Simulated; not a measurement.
```xyz
6

C    -1.2448    1.9108   -0.4958
Na   -0.6709   -0.4214    0.2946
P    -0.4133    3.5458   -0.6362
Sn    1.1455    1.9819    0.2860
H    -1.5082    1.4265   -1.4510
H    -2.0717    1.8577    0.2320
```

Geometry: B3LYP-D3(BJ)/def2-SVP; core potentials replace the inner electrons of Sn.

Level of theory: isolated molecule in a Gaussian basis; Kohn-Sham density functional theory, functional PBE0.

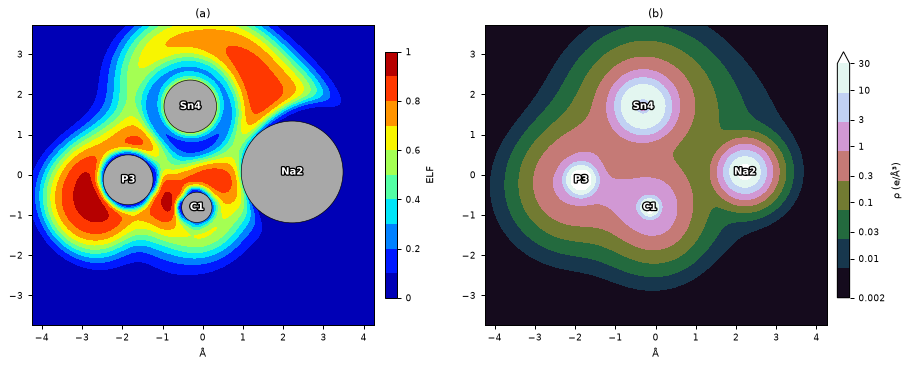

CH₂NaPSn. (a) ELF; (b) electron density on the plane of atoms Na2, C1 and P3. Grey discs cover the atomic cores in the ELF map.

Question: What do the fields say about this system?

Answer: Atoms in the plane: C, Na, P and Sn.
C–P (1.84 Å): ρ at the midpoint is about 1.1 e/Å³; the ELF peaks at about 0.90 between the atoms (localised, covalent bonding).
Sn–P (2.39 Å): ρ at the midpoint is about 0.54 e/Å³; the ELF peaks at about 0.70 in the valence shell of P, 1.0 Å from its nucleus, and drops to about 0.20 between the two atoms.
C–Sn (2.52 Å): the density is about 0.35 e/Å³ at the midpoint; the ELF peaks at about 0.85 in the valence shell of C, 0.7 Å from its nucleus, and drops to about 0.15 between the two atoms.
C–Na (2.53 Å): the density is about 0.17 e/Å³ at the midpoint; the ELF peaks at about 0.75 in the valence shell of C, 0.8 Å from its nucleus, and is about 0.35 at the midpoint.
Na–Sn (3.01 Å): the density is about 0.16 e/Å³ at the midpoint; the ELF reaches about 0.55 near the midpoint.
The ELF also peaks beside P3, away from the bonds: lone-pair regions.

Run time: the run behind this (6 atoms in its input) took 6.6 s (wall time) on 2 threads of Arm Neoverse V2. Launch command: `dft run input.yaml --threads 2 --pin off --max-ram 4350MiB --events-out events.jsonl --progress --plain --runs-dir runs`. The host was shared with other jobs. The program was a development build.
